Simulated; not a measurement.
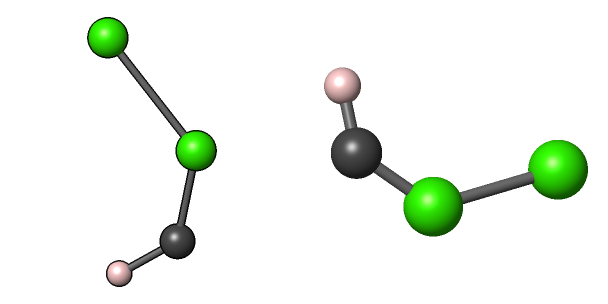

Both panels show the same species. Colours: chlorine green, carbon dark grey, hydrogen pink.

The species has charge +1 and is a spin singlet. The geometry was computed by an optimisation with PBE-D4/def2-SVP. No frequency run is at hand to confirm it as a minimum.

Question: What is the molecular formula?

Answer: CHCl2(+), 4 atoms: 1 carbon, 1 hydrogen and 2 chlorine.

Question: Which point group does it belong to?

Answer: Cs.

The calculation behind this (4 atoms in its input) took 4.5 s of wall time on 2 threads of Arm Neoverse V1. The host was shared with other jobs. The program was a development build.
